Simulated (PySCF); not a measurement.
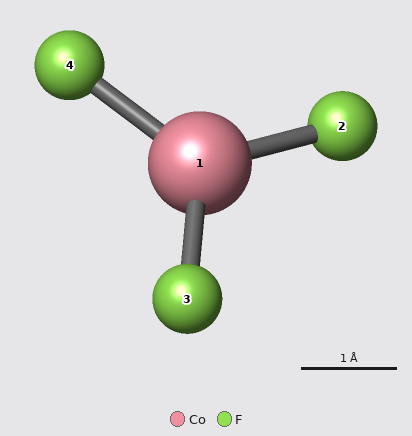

Figure 1. The input geometry (ball-and-stick view, seen at a tilt; atoms are numbered from 1 in the order of the input). Sticks mark near contacts. Bond lengths as drawn: Co–F 1.73 Å.

## Excited-state calculation, with input and output: CoF3

System: CoF3, multiplicity 5, SMILES [F][Co]([F])[F].
Method: NEVPT2/ccECP-cc-pVDZ, ROHF, core potentials ccecp (PySCF 2.14.0).

The geometry comes from this level: GFN2-xTB.

### Output
```
converged SCF energy = -216.402836704626
CASSCF energy = -216.459416397040
CASCI E = -216.459416397040  E(CI) = -34.7527656928749  S^2 = 6.0000000
CASCI state-averaged energy = -216.45941639704
CASCI energy for each state
  State 0 weight 0.5  E = -216.468295641114 S^2 = 6.0000000
  State 1 weight 0.5  E = -216.450537152966 S^2 = 6.0000000

WARN: Mulitple states found in CASCI solver. First state is used to compute the Fock matrix and natural orbitals in active space.

CASCI state   0  E = -216.468295643158  E(CI) = -34.7616449389931  S^2 = 6.0000000
CASCI state   1  E = -216.450537151613  E(CI) = -34.7438864474484  S^2 = 6.0000000
Sr    (-1)',   E = -0.03587951607418
Si    (+1)',   E = -0.01074171986764
Sijrs (0)  ,   E = -0.45446062560411
Sijr  (+1) ,   E = -0.07002099245920
Srsi  (-1) ,   E = -0.12764099669563
Srs   (-2) ,   E = -0.07727001330697
Sij   (+2) ,   E = -0.01772927107769
Sir   (0)' ,   E = -0.18014652401280
Nevpt2 Energy = -0.973889659098229
Sr    (-1)',   E = -0.03025621436037
Si    (+1)',   E = -0.00855747577532
Sijrs (0)  ,   E = -0.45465640827898
Sijr  (+1) ,   E = -0.06453844679439
Srsi  (-1) ,   E = -0.14027927680879
Srs   (-2) ,   E = -0.08987816662017
Sij   (+2) ,   E = -0.01697055890782
Sir   (0)' ,   E = -0.17150836726224
Nevpt2 Energy = -0.976644914808071
Final energy -217.44218530225635
state  energy (Eh)  excitation (eV)
  0    -217.44218530    0.0000
  1    -217.42718207    0.4083
```

This output came from the following input.

### Input (calc.py)
```python
# CoF3
import numpy
from pyscf import gto, scf, mcscf, mrpt

mol = gto.Mole()
mol.atom = 'input.xyz'
mol.ecp = 'ccecp'
mol.basis = 'ccecp-cc-pvdz'
mol.cart = True
mol.spin = 4
mol.max_memory = 1860
mol.verbose = 3
mol.build()

mf = scf.ROHF(mol)
mf = mf.newton()
mf.kernel()

cas = mcscf.CASSCF(mf, 10, 10)
cas.fix_spin_(ss=6.0)
cas = cas.state_average_([1 / 2] * 2)
cas.kernel()
ci2 = mcscf.CASCI(mf, cas.ncas, cas.nelecas)
ci2.fix_spin_(ss=6.0)
ci2.fcisolver.nroots = 2
ci2.kernel(cas.mo_coeff)
states = [ci2.e_tot[i] + mrpt.NEVPT(ci2, root=i).kernel() for i in range(2)]
etot = states[0]
print('Final energy', etot)

roots = (numpy.array(states[1:]) - states[0]) * 27.211386
print('state  energy (Eh)  excitation (eV)')
for i, e in enumerate(states):
    print('%3d %16.8f %9.4f' % (i, e, (e - states[0]) * 27.211386))
```

### File input.xyz
```
4
CoF3
Co     0.000380    -0.000530    -0.000070
F      1.728810    -0.026860     0.013090
F     -0.840310     1.510340    -0.017190
F     -0.888880    -1.482950     0.004170
```

Run as:
```bash
OMP_NUM_THREADS=1 python calc.py
```

### Key numbers

| quantity | value |
| --- | --- |
| outcome | converged |
| total energy | −217.442185 hartree |
| SCF energy | −216.402837 hartree |
| correlation energy | −1.039349 hartree |
| basis functions | 86 |
| ⟨S²⟩ | 6.000 |
| hardware | 1 thread of Arm Neoverse V2, 24 GiB of memory available, shared host |
| wall time | 4.4 min |
| peak memory | 0.26 GiB |

### Remarks

Settings noted for this run: tied set to false; cart set to true. Also noted for this run: active space splits degenerate orbitals.
